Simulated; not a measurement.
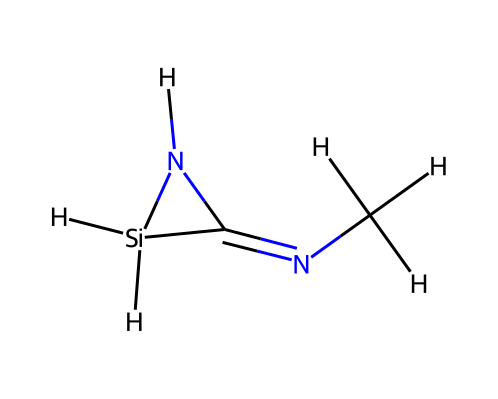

Structural formula above. The geometry was computed by an optimisation with PBE0-D4/def2-TZVP. No frequency run is at hand to confirm it as a minimum.

Describe the 3D structure.

The molecule is C2H6N2Si. Its SMILES string is `C/N=C1\N[SiH2]1`. Independent rings (smallest set): 1 of 3 members. Among its groups: imine, Si–H bond, Si–N bond. The point group is C1. Coordination, clear cases only: 1 C tetrahedral; 1 N bent.

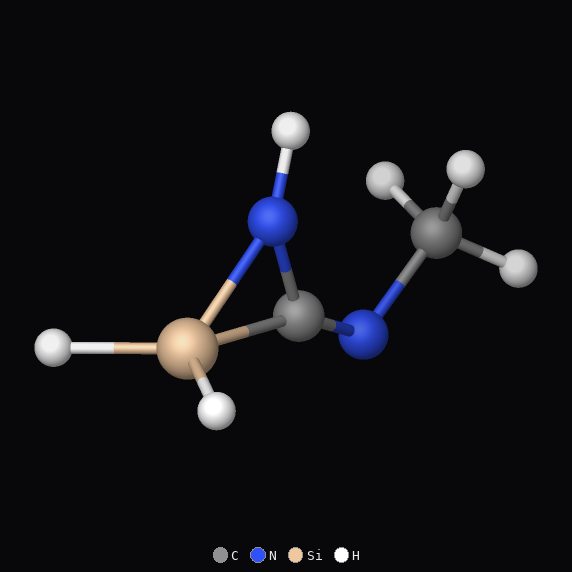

Cost: the PBE0-D4/def2-TZVP relaxation behind this (11 atoms in its input) took 60 s (wall time) on 4 threads of Arm Neoverse V2. The host was shared, and the program was a development build.
